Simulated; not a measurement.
# Molecular dynamics of CH11BOSi3 (part 4 of 4)

The same run, continued: CH11BOSi3, SMILES OC([SiH3])([SiH3])B[SiH3]; RKS PBE0/STO-3G. It belongs to a series of runs on one base structure; here: dynamics from the start.

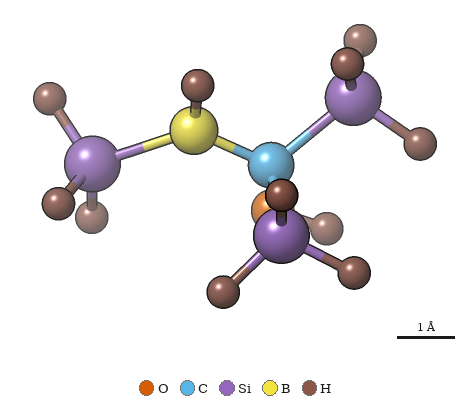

*The geometry at step 174 of the log (ball-and-stick view, seen at a tilt).*

## Trajectory as extended XYZ, continued
```
17
Properties=species:S:1:pos:R:3:forces:R:3 step=143 time_fs=143.0 energy=-27233.97310 temperature=276.9
O    -1.3979   -0.9604   -0.2989   -1.2816  -0.6989   0.1321
C    -0.2316   -0.1575   -0.4203    1.2501   0.8229  -0.8079
Si    1.4150   -1.2022   -0.3127    0.1386  -0.3884  -0.2704
Si   -0.0609    0.7410   -2.1444   -0.5789  -0.5157   0.3513
B     0.0576    0.6888    0.8028   -0.2102   0.3879   1.1700
Si   -0.8097    0.6425    2.6208    0.6127   0.9150  -1.2248
H    -1.4412   -1.5139   -1.1544    0.1746  -0.0202  -0.1095
H     1.1229   -2.3812   -1.0963   -0.0956  -0.0247   0.0232
H     1.8179   -1.6901    0.9937    0.0359   0.3022  -0.1048
H     2.4736   -0.5193   -1.0339   -0.0150  -0.0195   0.4327
H    -0.1924   -0.3521   -3.0934   -0.3562   0.2803  -0.0086
H     1.2044    1.3423   -2.5069   -0.0470   0.1499   0.5029
H    -1.1524    1.7075   -2.2342    0.3549  -0.3065  -0.2328
H     0.9216    1.4587    0.6832    0.3536   0.1888  -0.0708
H    -1.2968    2.0068    2.9343    0.3467  -0.8777   0.0081
H    -1.8867   -0.2652    2.6961   -0.8361  -0.4505   0.0572
H     0.1289    0.1788    3.6109    0.1536   0.2551   0.1522
17
Properties=species:S:1:pos:R:3:forces:R:3 step=151 time_fs=151.0 energy=-27233.78501 temperature=199.9
O    -1.4215   -0.9833   -0.2923    1.3797   0.8552  -0.4521
C    -0.1918   -0.1217   -0.4396   -0.8436  -0.2564   0.6523
Si    1.4146   -1.2241   -0.3158   -1.0774   1.1150  -0.0381
Si   -0.0419    0.7273   -2.1548   -0.8775   0.3505   0.6090
B     0.0367    0.7203    0.8252    0.5456   0.8421  -0.3178
Si   -0.7696    0.6441    2.6342   -0.4005  -0.4109   0.2811
H    -1.3929   -1.4526   -1.1942   -0.3559  -0.4943  -0.2387
H     0.9453   -2.2199   -1.2200    0.4697  -0.9596  -0.0548
H     1.6087   -1.5611    1.0496    0.2452  -0.7443   0.4480
H     2.5749   -0.5379   -0.8046    0.1789   0.0282  -0.1844
H    -0.3107   -0.1950   -3.2142    0.4932  -0.6120  -0.1600
H     1.1405    1.5124   -2.3537    0.4608  -0.2260   0.0373
H    -1.1221    1.6265   -2.3280   -0.5825   0.6330   0.1693
H     0.9167    1.5075    0.7136   -0.1681  -0.1729   0.1060
H    -1.2600    1.8842    3.1929    0.2380   0.2970  -0.4322
H    -1.9032   -0.2311    2.8477    0.1853  -0.1659  -0.2914
H     0.2325    0.2240    3.5900    0.1091  -0.0785  -0.1334
17
Properties=species:S:1:pos:R:3:forces:R:3 step=158 time_fs=158.0 energy=-27233.91832 temperature=260.5
O    -1.4119   -0.9894   -0.3084    0.8898   1.0783   0.6393
C    -0.1866   -0.1030   -0.4402   -0.9331  -0.8841   0.2646
Si    1.3993   -1.2330   -0.3171   -0.5629  -0.6666   0.9573
Si   -0.0401    0.7249   -2.1589   -0.8551   1.1977   0.1759
B     0.0316    0.7735    0.8438    0.3013  -0.0182  -1.0300
Si   -0.7380    0.6389    2.6467   -0.2308  -0.7249   0.1798
H    -1.4699   -1.4996   -1.1855    0.3705  -0.0597  -0.4746
H     1.0511   -2.3389   -1.2334    0.5350   0.5131   0.4883
H     1.4977   -1.7227    1.0725    0.0310   0.0139  -0.8502
H     2.6670   -0.5915   -0.6239   -0.3239  -0.0690  -0.2404
H    -0.1883   -0.2083   -3.2847    0.4076   0.1621   0.6419
H     1.2027    1.4922   -2.1562   -0.2632  -0.4181  -0.3098
H    -1.1472    1.6827   -2.3227    0.5487  -0.4325   0.0837
H     0.9156    1.5571    0.7658   -0.1703  -0.1400  -0.1010
H    -1.1421    1.8880    3.2243   -0.0970   0.4072  -0.2050
H    -1.8552   -0.2802    2.8658    0.4525   0.2210  -0.1870
H     0.3640    0.2324    3.4968   -0.0999  -0.1801  -0.0329
17
Properties=species:S:1:pos:R:3:forces:R:3 step=166 time_fs=166.0 energy=-27233.71388 temperature=188.2
O    -1.3736   -0.9691   -0.3210   -0.9616  -0.2133   0.6038
C    -0.2128   -0.1127   -0.4345    1.0159   0.5968  -0.1612
Si    1.3685   -1.2486   -0.3022    0.7069   0.0457   0.2642
Si   -0.0489    0.7398   -2.1503    0.6180   0.0777   1.3776
B     0.0345    0.8285    0.8135   -0.5831  -1.3623   0.0169
Si   -0.7038    0.6252    2.6624    1.4551   1.6905  -1.4895
H    -1.3836   -1.4802   -1.1995    0.0788  -0.1467  -0.1975
H     1.3713   -2.3684   -1.1789   -0.5914  -0.1257  -0.9697
H     1.4097   -1.9704    0.9172   -0.0004   0.1287   0.9753
H     2.6682   -0.6508   -0.5366   -0.2833   0.3347   0.1528
H     0.1147   -0.2540   -3.1625   -0.5924  -0.2945  -0.4499
H     1.2396    1.3483   -2.0947    0.2615   0.5922  -0.1096
H    -1.0980    1.7090   -2.3130   -0.1386  -0.0307  -0.4158
H     0.8967    1.6056    0.7538    0.2707   0.2790  -0.3779
H    -1.0508    1.9958    3.0974   -0.0293  -0.9778   0.1068
H    -1.7213   -0.3216    2.8071   -1.1085  -0.6581   0.3097
H     0.4613    0.1642    3.3804   -0.1183   0.0638   0.3638
17
Properties=species:S:1:pos:R:3:forces:R:3 step=174 time_fs=174.0 energy=-27233.97878 temperature=313.1
O    -1.3568   -0.9550   -0.3208   -0.8059  -0.3854   0.0287
C    -0.1953   -0.0958   -0.4334    0.2340  -0.0317   0.1802
Si    1.3474   -1.2765   -0.2797    0.5841   0.3820  -0.1802
Si   -0.0419    0.7579   -2.1232    1.0391  -0.4154  -0.1337
B     0.0235    0.8286    0.7784    0.5006  -0.2020   0.3474
Si   -0.6531    0.6162    2.6509   -0.2856  -1.1314  -1.1066
H    -1.2620   -1.4810   -1.1841   -0.4235  -0.4812  -0.1842
H     1.4175   -2.2159   -1.3922   -0.4884   0.2121   0.2157
H     1.3201   -2.0295    0.9547   -0.0194   0.1068  -0.0544
H     2.5670   -0.5147   -0.4025    0.0662   0.0022   0.2511
H     0.1089   -0.3089   -3.0978   -0.3516   0.2047  -0.0095
H     1.2298    1.4331   -2.1140   -0.0272   0.2501  -0.0682
H    -1.0839    1.6648   -2.5048   -0.3169   0.0698   0.0747
H     0.8555    1.6374    0.5629   -0.1524   0.0526   0.3581
H    -1.0630    1.8996    3.1195   -0.1491   0.3494   0.4091
H    -1.7534   -0.3667    2.8362    0.7079   0.7986  -0.1771
H     0.4624    0.1218    3.4370   -0.1118   0.2188   0.0488
17
Properties=species:S:1:pos:R:3:forces:R:3 step=182 time_fs=182.0 energy=-27233.64215 temperature=163.9
O    -1.3626   -0.9628   -0.3218   -0.4450   0.3591   0.6447
C    -0.1677   -0.0876   -0.4301   -1.2166  -1.2957  -0.2050
Si    1.3365   -1.2932   -0.2523   -0.4320   1.0561   0.1486
Si   -0.0202    0.7753   -2.0987   -0.7088   0.5079  -1.5138
B     0.0324    0.8101    0.7667    0.7416   1.0102   0.5377
Si   -0.5998    0.6058    2.6214   -0.9221  -0.1506   0.4775
H    -1.3288   -1.6078   -1.1111    0.4703   0.1327  -0.3676
H     1.2144   -1.9814   -1.5396    0.4856  -0.2900   0.7164
H     1.2272   -2.0446    1.0004   -0.0188  -0.0887  -0.7502
H     2.4679   -0.4137   -0.1493    0.5609  -0.3523  -0.2669
H    -0.0722   -0.3013   -3.0808    0.7186   0.1622   0.1487
H     1.1615    1.6450   -2.1560   -0.3345  -0.6378  -0.0851
H    -1.1609    1.5570   -2.6224    0.4724  -0.1446   1.0281
H     0.7749    1.7091    0.5389   -0.1179  -0.3005   0.3592
H    -1.0818    1.8005    3.2694    0.1752   0.4197  -0.3654
H    -1.7341   -0.2734    2.8259    0.2559  -0.1974  -0.2809
H     0.4149    0.1585    3.5433    0.3150  -0.1901  -0.2260
17
Properties=species:S:1:pos:R:3:forces:R:3 step=190 time_fs=190.0 energy=-27233.93709 temperature=292.0
O    -1.3824   -0.9666   -0.3094    0.1476   0.0267  -0.3350
C    -0.1840   -0.1273   -0.4354    0.3022   1.4215   1.2617
Si    1.3214   -1.2840   -0.2232    0.4192   0.7275   0.1075
Si   -0.0130    0.7937   -2.0930   -0.9949  -0.8280   0.2624
B     0.0651    0.8211    0.7822    0.0972  -0.2429  -0.4320
Si   -0.5595    0.5925    2.6055    0.1086   1.0794   0.9505
H    -1.2258   -1.6162   -1.0853   -0.3487  -0.1434   0.0164
H     1.2258   -1.9940   -1.4568    0.4999  -0.4482  -0.3903
H     1.1066   -2.2055    0.8476    0.0100  -0.1639   0.3457
H     2.5745   -0.5496   -0.0465   -0.3029  -0.4195  -0.2267
H     0.0815   -0.2550   -3.0635    0.0511  -0.0509  -0.4951
H     1.0901    1.6737   -2.2219    0.6566   0.3317   0.1578
H    -1.2293    1.5171   -2.3015   -0.2295   0.2475  -0.1836
H     0.7800    1.7425    0.6504    0.2207  -0.1791  -0.3647
H    -0.9983    1.8541    3.2323    0.1963  -0.5373  -0.5217
H    -1.6329   -0.3045    2.7198   -0.8560  -0.7675   0.1629
H     0.4817    0.1233    3.5047    0.0227  -0.0535  -0.3155
17
Properties=species:S:1:pos:R:3:forces:R:3 step=198 time_fs=198.0 energy=-27233.68119 temperature=177.2
O    -1.3965   -0.9684   -0.3056    0.1031   0.0598  -0.0333
C    -0.1938   -0.1183   -0.4006    0.3878   0.2908  -0.9178
Si    1.3071   -1.2762   -0.1975    0.9585  -1.5173  -0.7817
Si   -0.0280    0.7998   -2.0863    0.6430  -0.2804   0.4936
B     0.1039    0.8264    0.7762   -0.0813  -0.6643   0.0530
Si   -0.5303    0.5790    2.6002   -0.4277  -1.3035  -0.8938
H    -1.2572   -1.6577   -1.0607   -0.0112   0.3568   0.2411
H     1.4769   -2.1075   -1.3843   -0.5012   0.5123  -0.1383
H     1.0108   -2.3090    0.7473   -0.0401   0.1605   0.7114
H     2.6580   -0.8027   -0.0564   -0.0441   0.5627   0.4638
H     0.2635   -0.1214   -3.1801   -0.7783   0.1104   0.1753
H     1.1298    1.6793   -2.1517   -0.3639   0.0032   0.3826
H    -1.2596    1.5361   -2.0737   -0.1608   0.1847  -0.8362
H     0.8966    1.6619    0.5950    0.2063   0.1016  -0.1598
H    -0.9073    1.8743    3.0474   -0.3652   0.3433   0.6864
H    -1.5959   -0.4495    2.6558    0.4957   0.9089   0.2619
H     0.5968    0.0585    3.3367   -0.0205   0.1705   0.2917
17
Properties=species:S:1:pos:R:3:forces:R:3 step=206 time_fs=206.0 energy=-27233.93771 temperature=281.9
O    -1.4093   -0.9506   -0.2942    0.2505  -0.0090  -0.0947
C    -0.1930   -0.0996   -0.4069   -0.4363  -1.0936  -0.9792
Si    1.3127   -1.2995   -0.1816    0.3106  -0.8781   0.2703
Si   -0.0411    0.8012   -2.0648   -0.6534   1.6331  -0.1650
B     0.1482    0.8132    0.7615    0.1200  -0.4148  -0.0166
Si   -0.5036    0.5604    2.5856    0.1162   0.2407  -0.2429
H    -1.3076   -1.6477   -1.0593    0.1143   0.6845   0.4522
H     1.5343   -2.0035   -1.4420   -0.3935   0.0886   0.3092
H     0.9271   -2.2440    0.8755    0.1926   0.3202  -0.5730
H     2.6245   -0.7948    0.1385   -0.0701   0.3975   0.1418
H     0.0963    0.0029   -3.2687    0.1629  -0.1916   0.3344
H     1.0851    1.7256   -1.8910   -0.3763  -0.4627  -0.4298
H    -1.2752    1.6066   -2.2584    0.8649  -0.5308   0.1429
H     1.0303    1.5441    0.5003   -0.1634   0.1887   0.4067
H    -0.9129    1.8404    3.1211   -0.0106  -0.1369   0.1886
H    -1.5818   -0.3986    2.7364    0.1845   0.1548   0.0100
H     0.6640    0.0950    3.3066   -0.2130   0.0095   0.2451
```

This output came from the following input.

## Input file
```yaml
crystal:
  periodic: [false, false, false]
  atoms:
    - { symbol: O, position_ang: [-1.160873, -1.259385, -0.244671] }
    - { symbol: C, position_ang: [-0.039206, -0.313078, -0.353361] }
    - { symbol: Si, position_ang: [1.651755, -1.210322, -0.38251] }
    - { symbol: Si, position_ang: [-0.173613, 0.775165, -1.92287] }
    - { symbol: B, position_ang: [0.032395, 0.670052, 0.827478] }
    - { symbol: Si, position_ang: [-1.205536, 0.714446, 2.345837] }
    - { symbol: H, position_ang: [-1.060558, -1.824488, -1.091886] }
    - { symbol: H, position_ang: [1.596513, -2.212173, -1.423166] }
    - { symbol: H, position_ang: [1.91234, -1.870776, 0.873975] }
    - { symbol: H, position_ang: [2.721394, -0.286596, -0.673945] }
    - { symbol: H, position_ang: [-0.345037, -0.109411, -3.053256] }
    - { symbol: H, position_ang: [1.0241, 1.556994, -2.113676] }
    - { symbol: H, position_ang: [-1.317529, 1.652169, -1.852081] }
    - { symbol: H, position_ang: [0.909095, 1.451154, 0.793823] }
    - { symbol: H, position_ang: [-1.844214, 2.009763, 2.420912] }
    - { symbol: H, position_ang: [-2.245176, -0.284751, 2.307982] }
    - { symbol: H, position_ang: [-0.474749, 0.541037, 3.581616] }
basis:
  gaussian: { orbitals: STO-3G }
hamiltonian:
  xc: pbe0
md:
  timestep: 1.0
  n_steps: 206
  ensemble: nvt_langevin
  temperature: 400.0
  initial_velocities: maxwell_boltzmann
  seed: 520623
  friction: 0.001
scf:
  lower_state_search: "off"
```

Launch command:
```bash
dft run input.yaml --threads 1 --pin off --max-ram 2048MiB --backend cpu --events-out ev --progress --plain --runs-dir out
```

## Results in brief

- outcome: finished
- mean temperature over the second half: 228 K
- trajectory: 206 steps, 206 fs
- ensemble: nvt_langevin
- temperature in the input: 400.0 K
- time step: 1.0 fs
- potential energy (last step): −27233.9377 eV
- mean-field energy (last step): −27233.9377 eV
- largest force (length of the vector) (last step): 1.767 eV/Å
- hardware: 1 thread of Arm Neoverse V1, 24 GiB of memory available, shared host
- wall time: 13 min
- peak memory: 0.12 GiB

## Notes

So short a trajectory is not equilibrated. The logged temperature at the start can lie below the typed one, since it is counted over all degrees of freedom. The mean temperature stays far from the 400 K of the thermostat over the second half: the run isn't equilibrated.
